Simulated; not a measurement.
Consider C2H4AlI (SMILES C=[CH][AlH][I]).

```csv
atom,x (Å),y (Å),z (Å)
C,0.0817,-0.7271,-0.7001
C,-0.1528,0.4491,-1.3163
Al,1.2950,-0.7793,0.8062
I,1.7542,-2.9264,1.9652
H,2.0115,0.5324,1.3237
H,-0.8301,0.5456,-2.1765
H,0.3240,1.3844,-0.9903
H,-0.4387,-1.6125,-1.0935
```

Geometry: r2SCAN-D4/def2-SVP; core potentials replace the inner electrons of I.

Method: isolated molecule in a Gaussian basis; Kohn-Sham density functional theory, functional PBE0.

### What can the converged electron density and electron localisation function tell about the bonding?

C–C (1.35 Å): ρ is about 2.3 e/Å³ halfway; the ELF peaks at about 0.95 between the atoms, as expected for localised, covalent bonding.
C–Al (1.93 Å): ρ is about 0.74 e/Å³ halfway; the ELF peaks at about 0.95 between the atoms, as expected for a polar covalent bond.
Al–I (2.48 Å): ρ is about 0.56 e/Å³ halfway; the ELF peaks at about 0.85 in the valence shell of I, 1.3 Å from its nucleus, and is about 0.80 at the midpoint.
C–H (1.10 Å): the density is about 2 e/Å³ at the midpoint; the ELF climbs to about 1 towards the hydrogen, as it does in any bond to H (an ordinary covalent bond to hydrogen).

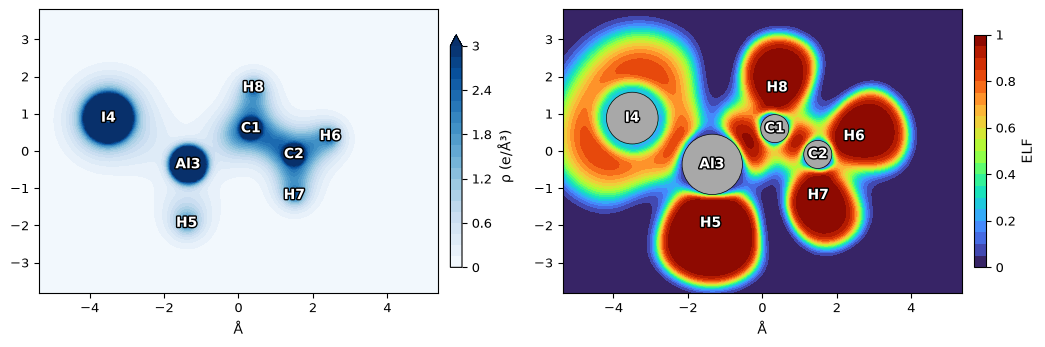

Computed electron density and electron localisation function on the molecular plane, in this order. Grey discs cover the atomic cores in the ELF map. 

The run behind this (8 atoms in its input) took 30 s (wall time) on one thread of AMD EPYC (Zen 3). Launch command: `dft run input.yaml --threads 1 --pin off --max-ram 2610MiB --events-out events.jsonl --progress --plain --runs-dir runs`. The host was shared, and the program was a development build.
